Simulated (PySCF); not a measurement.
C$_{6}$H$_{11}$ClOSi (SMILES CC[C@H]([SiH3])CC(Cl)=C=O)

```xyz
20

C    -1.3789    1.3733    0.0354
C    -0.5912    0.6363   -1.0397
C     0.0077   -0.6975   -0.5827
Si   -1.3093   -1.9811   -0.0542
C     1.0481   -0.5242    0.5293
C     2.1792    0.3825    0.1258
Cl    3.2981   -0.2154   -1.0859
C     2.3389    1.6015    0.5401
O     2.4742    2.6803    0.9602
H    -0.7396    1.6457    0.8719
H    -2.1963    0.7582    0.4054
H    -1.7987    2.2900   -0.3733
H    -1.2499    0.4415   -1.8895
H     0.2124    1.2880   -1.3954
H     0.5371   -1.1100   -1.4497
H    -1.8135   -1.6809    1.2878
H    -2.4035   -1.9641   -1.0237
H    -0.6756   -3.3008   -0.0289
H     1.4708   -1.4987    0.7842
H     0.5850   -0.1138    1.4271
```

Geometry: GFN2-xTB.

Method: PBE0/pcSseg-1, SCF density, gas phase, non-relativistic (PySCF).

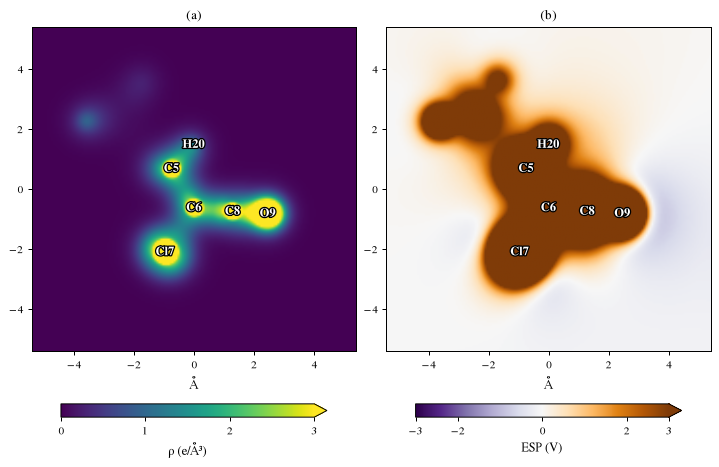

Figure 1. (a) electron density; (b) molecular electrostatic potential on the plane of atoms C5, C6 and Cl7.

What does the map show?

- Atoms in the plane: C, Cl, O and H.
- C–O (1.17 Å): the density is about 3.6 e/Å³ at the midpoint.
- C–C (1.30 Å): ρ at the midpoint is about 2.3 e/Å³.
- C–Cl (1.75 Å): ρ at the midpoint is about 1.4 e/Å³.
- C–H (1.09 Å): ρ at the midpoint is about 2 e/Å³.
- C–C (1.50 Å): the density is about 1.6 e/Å³ at the midpoint.
- In this plane, outside the dense part of the molecule, the potential is most negative (−0.8 V) near O9.

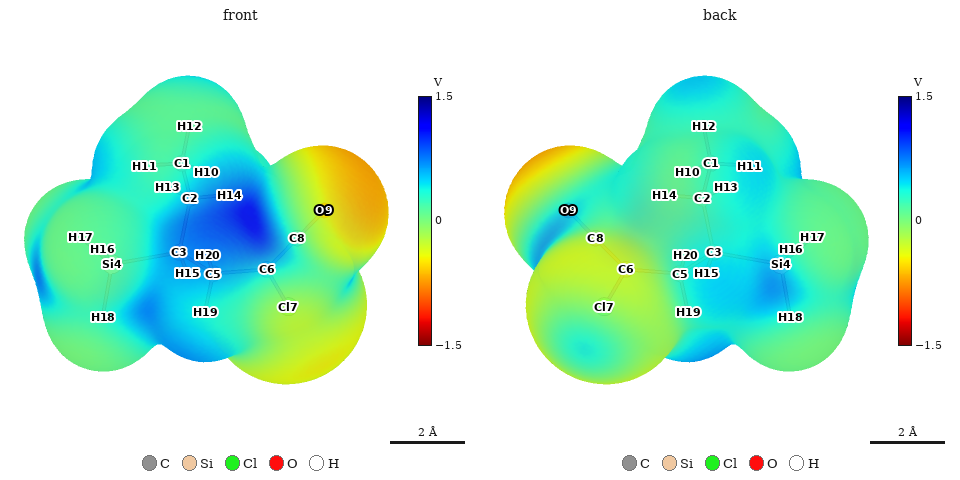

Figure 2. The molecular electrostatic potential painted on the density surface at 0.001 e/bohr³, seen from the front and from behind; the colour scale runs from red (negative) to blue (positive).

Describe the electrostatic potential map.

The most negative region (about −0.7 V) lies over O9, the most positive (about +1.1 V) over C8, H10 and H20. Cl7 shows a σ-hole: about +0.4 V at the tip opposite its bond, against about −0.2 V on its flanks.

How polar is the molecule by this calculation?

Its dipole moment is 1.49 D.

The PBE0/pcSseg-1 NMR shielding run behind this (20 atoms in its input) took 58 s of wall time on one thread of AMD EPYC 7R43, with a peak memory of 1 GiB. The host was shared with other jobs, which can slow a run.
